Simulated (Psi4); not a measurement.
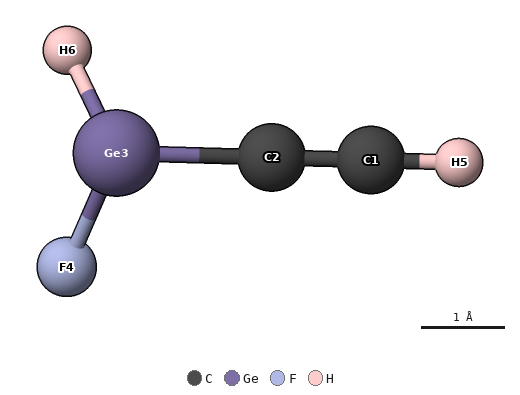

**Figure 1.** The structure (ball-and-stick view, seen on its broad side; atoms are numbered from 1 in the order of the input). Sticks mark near contacts. Bond lengths as drawn: C–C 1.21 Å, C–Ge 1.89 Å, C–H 1.07 Å, F–Ge 1.74 Å and Ge–H 1.55 Å.

**Single-point calculation, with input and output: C2H2FGe**

C2H2FGe, multiplicity 2, SMILES C#[C][GeH][F], computed with B3LYP/cc-pVTZ, UKS (Psi4 1.11).

The geometry comes from this level: PBE0-D4/def2-TZVP.

**The input (c2h2fge.py)**
```python
import psi4

psi4.set_memory('1600 MB')
psi4.set_num_threads(1)
psi4.core.set_output_file('psi4.out', False)

mol = psi4.geometry("""
0 2
C     -0.259200     0.074500    -1.769000
C      0.006200     0.034600    -0.591400
Ge     0.661100    -0.021100     1.180400
F     -0.021800    -1.442400     1.919600
H     -0.516900     0.107000    -2.803300
H      0.172500     1.183400     2.017600
symmetry c1
""")

psi4.set_options({
    'basis': 'cc-pVTZ',
    'reference': 'uks',
    'scf_type': 'df',
    'orbital_optimizer_package': 'ooo',
})

e_tot, wfn = psi4.energy("b3lyp", molecule=mol, return_wfn=True)
print(f'total energy {e_tot:.8f} hartree = {e_tot * 27.211386:.5f} eV')
for k, v in sorted(psi4.core.scalar_variables().items()):
    print(f'{k:45s} {v:18.10f}')
```

Run on 1 thread of AMD EPYC (Zen 5), 16 GiB of memory available, shared host.

Run as:
```bash
python c2h2fge.py
```

**What the program printed**
```
=> Loading Basis Set <=

    Name: CC-PVTZ
    Role: ORBITAL
    Keyword: BASIS

         ---------------------------------------------------------
                                   SCF
                              UKS Reference
                        1 Threads,   1525 MiB Core
         ---------------------------------------------------------

  ==> Geometry <==

    Molecular point group: c1
    Full point group: C1

    Geometry (in Angstrom), charge = 0, multiplicity = 2:

       Center              X                  Y                   Z               Mass
    ------------   -----------------  -----------------  -----------------  -----------------
         C           -0.638162819623     0.296077205779    -2.564468626297    12.000000000000
         C           -0.372762819623     0.256177205779    -1.386868626297    12.000000000000
         GE           0.282137180377     0.200477205779     0.384931373703    73.921177761000
         F           -0.400762819623    -1.220822794221     1.124131373703    18.998403162730
         H           -0.895862819623     0.328577205779    -3.598768626297     1.007825032230
         H           -0.206462819623     1.404977205779     1.222131373703     1.007825032230

  Running in c1 symmetry.

  Rotational constants: A =      0.43780  B =      0.10146  C =      0.08366 [cm^-1]
  Rotational constants: A =  13125.01866  B =   3041.65819  C =   2507.97136 [MHz]
  Nuclear repulsion =  231.057595401957400

  Charge       = 0
  Multiplicity = 2
  Electrons    = 55
  Nalpha       = 28
  Nbeta        = 27

  ==> Algorithm <==

  SCF Algorithm Type is DF.
  DIIS enabled.
  MOM disabled.
  Fractional occupation disabled.
  Guess Type is SAD.
  Energy threshold   = 1.00e-06
  Density threshold  = 1.00e-06
  Integral threshold = 1.00e-12

  ==> Primary Basis <==

  Basis Set: CC-PVTZ
    Blend: CC-PVTZ
    Number of shells: 57
    Number of basis functions: 161
    Number of Cartesian functions: 184
    Spherical Harmonics?: true
    Max angular momentum: 3

  ==> DFT Potential <==

   => LibXC <=

    Version 7.1.2

   => Composite Functional: B3LYP <=

    B3LYP Hyb-GGA Exchange-Correlation Functional

    Deriv               =              1
    GGA                 =           TRUE
    Meta                =          FALSE

    Exchange Hybrid     =           TRUE
    MP2 Hybrid          =          FALSE

   => Exchange Functionals <=

    0.0800   Slater exchange
    0.7200         Becke 88

   => Exact (HF) Exchange <=

    0.2000               HF

   => Correlation Functionals <=

    0.1900   Vosko, Wilk & Nusair (VWN5_RPA)
    0.8100   Lee, Yang & Parr

   => LibXC Density Thresholds  <==

    XC_HYB_GGA_XC_B3LYP:  1.00E-15

   => Molecular Quadrature <=

    Radial Scheme          =       TREUTLER
    Pruning Scheme         =           NONE
    Nuclear Scheme         =       TREUTLER

    Blocking Scheme        =         OCTREE
    BS radius alpha        =              1
    Pruning alpha          =              1
    Radial Points          =             75
    Spherical Points       =            302
    Total Points           =         130647
    Total Blocks           =           1043
    Max Points             =            256
    Max Functions          =            161
    Weights Tolerance      =       1.00E-15

   => Loading Basis Set <=

    Name: (CC-PVTZ AUX)
    Role: JKFIT
    Keyword: DF_BASIS_SCF

  ==> Integral Setup <==

  DFHelper Memory: AOs need 0.100 GiB; user supplied 0.659 GiB.
  SCF_SUBTYPE=INCORE selected. In-core MEM_DF algorithm will be used.
  Using in-core AOs.

  ==> MemDFJK: Density-Fitted J/K Matrices <==

    J tasked:                   Yes
    K tasked:                   Yes
    wK tasked:                   No
    Memory [MiB]:               674
    Algorithm:                 Core
    Schwarz Cutoff:           1E-12
    Mask sparsity (%):       4.6989
    Fitting Condition:        1E-10

   => Auxiliary Basis Set <=

  Basis Set: (CC-PVTZ AUX)
    Blend: CC-PVTZ-JKFIT
    Number of shells: 146
    Number of basis functions: 504
    Number of Cartesian functions: 627
    Spherical Harmonics?: true
    Max angular momentum: 4

  Cached 100.0% of DFT collocation blocks in 0.459 [GiB].

  Minimum eigenvalue in the overlap matrix is 9.9470740739E-05.
  Reciprocal condition number of the overlap matrix is 1.8992581590E-05.
    Using symmetric orthogonalization.

  ==> Pre-Iterations <==

  SCF Guess: Superposition of Atomic Densities via on-the-fly atomic UHF (no occupation information).

   -------------------------
    Irrep   Nso     Nmo
   -------------------------
     A        161     161
   -------------------------
    Total     161     161
   -------------------------

  ==> Iterations <==

                           Total Energy        Delta E     RMS |[F,P]|

   @DF-UKS iter SAD: -2250.55900122803678   -2.25056e+03   0.00000e+00
   @DF-UKS iter   1: -2253.12171962740467   -2.25312e+03   1.34408e-02 ADIIS+DIIS
   @DF-UKS iter   2: -2253.12171962740467    0.00000e+00   2.16252e-02 EDIIS+DIIS
   @DF-UKS iter   3: -2254.32177286362639   -1.20005e+00   1.25706e-03 EDIIS+DIIS
   @DF-UKS iter   4: -2254.32177286362639    0.00000e+00   2.02513e-03 EDIIS+DIIS
   @DF-UKS iter   5: -2254.33806390084010   -1.62910e-02   3.58347e-04 EDIIS+DIIS
   @DF-UKS iter   6: -2254.33961200766771   -1.54811e-03   1.14974e-04 ADIIS+DIIS
   @DF-UKS iter   7: -2254.33973288799780   -1.20880e-04   4.47997e-05 DIIS
   @DF-UKS iter   8: -2254.33975048385037   -1.75959e-05   1.29022e-05 DIIS
   @DF-UKS iter   9: -2254.33975298507039   -2.50122e-06   3.78674e-06 DIIS
   @DF-UKS iter  10: -2254.33975348918693   -5.04117e-07   1.37399e-06 DIIS
   @DF-UKS iter  11: -2254.33975363410218   -1.44915e-07   1.04810e-06 DIIS
   @DF-UKS iter  12: -2254.33975364895150   -1.48493e-08   1.36578e-06 DIIS
   @DF-UKS iter  13: -2254.33975369195332   -4.30018e-08   2.61564e-07 Converged
  Energy and wave function converged.

  ==> Post-Iterations <==

   Electrons on quadrature grid:
      Nalpha   =   27.9999963726 ; deviation = -3.627e-06
      Nbeta    =   26.9999965081 ; deviation = -3.492e-06
      Ntotal   =   54.9999928808 ; deviation = -7.119e-06

   @Spin Contamination Metric:   3.162969464E-03
   @S^2 Expected:                7.500000000E-01
   @S^2 Observed:                7.531629695E-01
   @S   Expected:                5.000000000E-01
   @S   Observed:                5.000000000E-01

    Orbital Energies [Eh]
    ---------------------

    Alpha Occupied:

       1A   -398.789225     2A    -49.828739     3A    -44.350423
       4A    -44.349092     5A    -44.348396     6A    -24.656939
       7A    -10.202471     8A    -10.190963     9A     -6.260538
      10A     -4.433219    11A     -4.431145    12A     -4.428337
      13A     -1.269094    14A     -1.256177    15A     -1.254757
      16A     -1.253052    17A     -1.252446    18A     -1.143239
      19A     -0.770933    20A     -0.602091    21A     -0.546348
      22A     -0.451097    23A     -0.434051    24A     -0.416913
      25A     -0.377139    26A     -0.323107    27A     -0.313099
      28A     -0.238187

    Alpha Virtual:

      29A     -0.039631    30A     -0.006473    31A      0.042930
      32A      0.048398    33A      0.059915    34A      0.073303
      35A      0.121206    36A      0.152967    37A      0.175468
      38A      0.218793    39A      0.233359    40A      0.254961
      41A      0.275078    42A      0.281796    43A      0.309745
      44A      0.346586    45A      0.380854    46A      0.400270
      47A      0.424156    48A      0.450677    49A      0.458011
      50A      0.486499    51A      0.516474    52A      0.581543
      53A      0.614167    54A      0.629637    55A      0.700799
      56A      0.729589    57A      0.744740    58A      0.764800
      59A      0.799460    60A      0.830318    61A      0.835146
      62A      0.856248    63A      0.889153    64A      0.916537
      65A      0.945519    66A      0.961406    67A      0.978749
      68A      1.048045    69A      1.104402    70A      1.109753
      71A      1.153832    72A      1.163467    73A      1.175950
      74A      1.208868    75A      1.234310    76A      1.265322
      77A      1.283965    78A      1.327097    79A      1.351914
      80A      1.392064    81A      1.422288    82A      1.457200
      83A      1.495538    84A      1.525883    85A      1.621103
      86A      1.678162    87A      1.764001    88A      1.936685
      89A      1.993213    90A      2.024797    91A      2.038583
      92A      2.052875    93A      2.121654    94A      2.258837
      95A      2.341824    96A      2.359243    97A      2.420559
      98A      2.449513    99A      2.470639   100A      2.498411
     101A      2.508170   102A      2.515140   103A      2.548578
     104A      2.671042   105A      2.741325   106A      2.801246
     107A      2.825616   108A      2.895123   109A      2.900793
     110A      2.911484   111A      2.919379   112A      2.943437
     113A      2.997018   114A      3.023323   115A      3.046220
     116A      3.071071   117A      3.087652   118A      3.221681
     119A      3.276238   120A      3.289544   121A      3.310514
     122A      3.370729   123A      3.387840   124A      3.476741
     125A      3.518306   126A      3.587513   127A      3.673074
     128A      3.852016   129A      3.866025   130A      3.908885
     131A      3.916996   132A      3.962417   133A      3.996972
     134A      4.025671   135A      4.395886   136A      4.478912
     137A      4.587150   138A      4.641853   139A      4.695887
     140A      4.717855   141A      4.781287   142A      4.974821
     143A      5.412179   144A      5.633401   145A      5.646627
     146A      5.980827   147A      6.883007   148A      6.884418
     149A      6.885171   150A      6.894073   151A      6.912895
     152A      6.928665   153A      6.937050   154A      7.639154
     155A      8.298635   156A      8.313957   157A      8.500798
     158A      8.531380   159A      8.647562   160A     11.102135
     161A     15.745070

    Beta Occupied:

       1A   -398.787909     2A    -49.827954     3A    -44.348671
       4A    -44.348335     5A    -44.347851     6A    -24.654182
       7A    -10.200613     8A    -10.190391     9A     -6.258207
      10A     -4.430350    11A     -4.428183    12A     -4.427439
      13A     -1.266680    14A     -1.253247    15A     -1.251843
      16A     -1.250236    17A     -1.249768    18A     -1.137288
      19A     -0.767030    20A     -0.590483    21A     -0.540255
      22A     -0.443654    23A     -0.425365    24A     -0.406245
      25A     -0.367787    26A     -0.313201    27A     -0.311099

    Beta Virtual:

      28A     -0.139151    29A     -0.032628    30A      0.004925
      31A      0.049248    32A      0.053675    33A      0.063602
      34A      0.081716    35A      0.127220    36A      0.162432
      37A      0.191396    38A      0.224070    39A      0.237809
      40A      0.269194    41A      0.282946    42A      0.294230
      43A      0.320573    44A      0.354495    45A      0.387513
      46A      0.402066    47A      0.433132    48A      0.453481
      49A      0.459658    50A      0.488620    51A      0.524034
      52A      0.585113    53A      0.618421    54A      0.632786
      55A      0.708794    56A      0.737872    57A      0.750272
      58A      0.771856    59A      0.802011    60A      0.836085
      61A      0.840783    62A      0.863328    63A      0.894428
      64A      0.924665    65A      0.951865    66A      0.966491
      67A      0.987542    68A      1.061368    69A      1.115372
      70A      1.127183    71A      1.168352    72A      1.177717
      73A      1.191281    74A      1.224116    75A      1.251404
      76A      1.272166    77A      1.292537    78A      1.341122
      79A      1.358327    80A      1.399084    81A      1.435075
      82A      1.464398    83A      1.503500    84A      1.534714
      85A      1.632985    86A      1.683391    87A      1.776175
      88A      1.940906    89A      1.996117    90A      2.028181
      91A      2.042032    92A      2.055764    93A      2.124764
      94A      2.261702    95A      2.344603    96A      2.365657
      97A      2.425319    98A      2.453159    99A      2.474372
     100A      2.501285   101A      2.510868   102A      2.518760
     103A      2.552605   104A      2.680111   105A      2.745054
     106A      2.806772   107A      2.827619   108A      2.899533
     109A      2.905609   110A      2.914863   111A      2.922104
     112A      2.947360   113A      3.000838   114A      3.025588
     115A      3.048841   116A      3.072964   117A      3.089842
     118A      3.232206   119A      3.280387   120A      3.303829
     121A      3.316770   122A      3.374917   123A      3.391819
     124A      3.487857   125A      3.527708   126A      3.598191
     127A      3.678169   128A      3.861673   129A      3.880943
     130A      3.915411   131A      3.930792   132A      3.967870
     133A      4.000366   134A      4.032736   135A      4.398350
     136A      4.484753   137A      4.596416   138A      4.649003
     139A      4.698355   140A      4.720995   141A      4.788509
     142A      4.979706   143A      5.414164   144A      5.636563
     145A      5.647915   146A      5.982201   147A      6.886659
     148A      6.888136   149A      6.889969   150A      6.897729
     151A      6.918406   152A      6.931524   153A      6.940055
     154A      7.640363   155A      8.305096   156A      8.320448
     157A      8.509267   158A      8.535146   159A      8.653987
     160A     11.106171   161A     15.746957

    Final Occupation by Irrep:
              A
    DOCC [    27 ]
    SOCC [     1 ]
    NA   [    28 ]
    NB   [    27 ]

  @DF-UKS Final Energy: -2254.33975369195241

   => Energetics <=

    Nuclear Repulsion Energy =            231.0575954019573999
    One-Electron Energy =               -3597.3215999488247689
    Two-Electron Energy =                1193.3402142129295953
    DFT Exchange-Correlation Energy =     -81.4159633580147073
    Empirical Dispersion Energy =           0.0000000000000000
    VV10 Nonlocal Energy =                  0.0000000000000000
    Total Energy =                      -2254.3397536919528648

  UHF NO Occupations:
  HONO-2 :   26  A 1.9996266
  HONO-1 :   27  A 1.9990223
  HONO-0 :   28  A 1.0000000
  LUNO+0 :   29  A 0.0009777
  LUNO+1 :   30  A 0.0003734
  LUNO+2 :   31  A 0.0001070
  LUNO+3 :   32  A 0.0000439

Computation Completed

Properties will be evaluated at   0.000000,   0.000000,   0.000000 [a0]

Properties computed using the SCF density matrix

 Multipole Moments:

 ------------------------------------------------------------------------------------
     Multipole            Electronic (a.u.)      Nuclear  (a.u.)        Total (a.u.)
 ------------------------------------------------------------------------------------

 L = 1.  Multiply by 2.5417464519 to convert [e a0] to [Debye]
 Dipole X            :          3.5568075           -3.3001328            0.2566747
 Dipole Y            :         -0.2615660            0.8975185            0.6359525
 Dipole Z            :          6.3565639           -6.8968852           -0.5403212
 Magnitude           :                                                    0.8730776

 ------------------------------------------------------------------------------------

	total time  =         14 seconds =       0.23 minutes
```

**Standard output**
```
total energy -2254.33975369 hartree = -61343.70921 eV
CURRENT ENERGY                                  -2254.3397536920
CURRENT REFERENCE ENERGY                        -2254.3397536920
DFT FUNCTIONAL TOTAL ENERGY                     -2254.3397536920
DFT TOTAL ENERGY                                -2254.3397536920
DFT VV10 ENERGY                                     0.0000000000
DFT XC ENERGY                                     -81.4159633580
GRID ELECTRONS ALPHA                               27.9999963726
GRID ELECTRONS BETA                                26.9999965081
GRID ELECTRONS TOTAL                               54.9999928808
NUCLEAR REPULSION ENERGY                          231.0575954020
ONE-ELECTRON ENERGY                             -3597.3215999488
SCF ITERATION ENERGY                            -2254.3397536920
SCF ITERATIONS                                     13.0000000000
SCF TOTAL ENERGY                                -2254.3397536920
TWO-ELECTRON ENERGY                              1193.3402142129
XC GRID RADIAL POINTS                              75.0000000000
XC GRID SPHERICAL POINTS                          302.0000000000
XC GRID TOTAL POINTS                           130647.0000000000
```

**Summary**

| quantity | value |
| --- | --- |
| outcome | converged |
| total energy | −2254.339754 hartree |
| basis functions | 161 |
| ⟨S²⟩ | 0.753 |
| dipole moment | 2.22 D |
| wall time | 15 s |
| peak memory | 1.2 GiB |
